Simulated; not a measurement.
# Unfolded bands of graphene with N

Graphene with one atom replaced by N in a cell of 14 atoms. Each dot is a state of the changed cell, its area the share of a small-cell state at that wave vector; grey lines are the bands of the unchanged cell, joined by number, so that crossings can look like narrow gaps. Calculated with the PBE functional (a plane-wave cutoff of 420 eV and 12 × 12 × 1 k-points). Zero is the Fermi level.

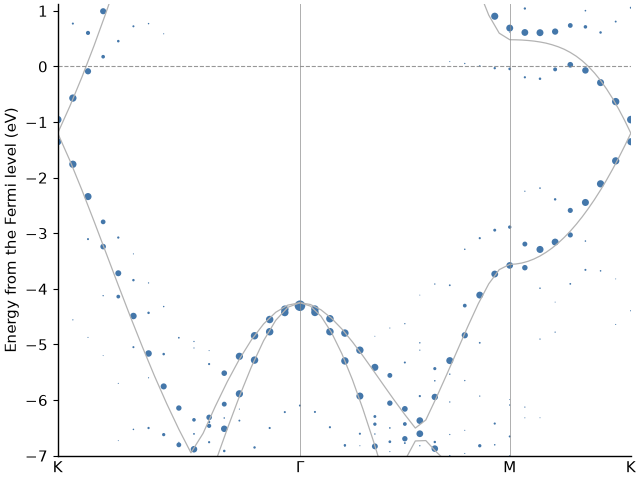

The thin lines are moved down by 1.20 eV to bring them onto the weight. Of the filled weight down to −5.0 eV, 72 % lies in levels that hold at least 0.8 of a state, those at one energy counted together, and 14 % in fragments under 0.5. So the bands are blurred but not washed out by the N atom. One arrangement in one small supercell stands for many here, so single split levels mean little. Spin–orbit coupling is left out.

Wall times of the underlying runs (cutoff 420 eV), all on 8 threads of Arm Neoverse N1, shared host:

| run | level | formula | atoms | k-mesh | wall time |
| --- | --- | --- | --- | --- | --- |
| SCF, fields at the nuclei, bands and DOS | PBE | C | 2 | 30×30×1 | 2.4 s |
| SCF, states at listed k-points, fields at the nuclei and DOS | PBE, spin-polarised | C13N | 14 | 12×12×1 | 2 min |
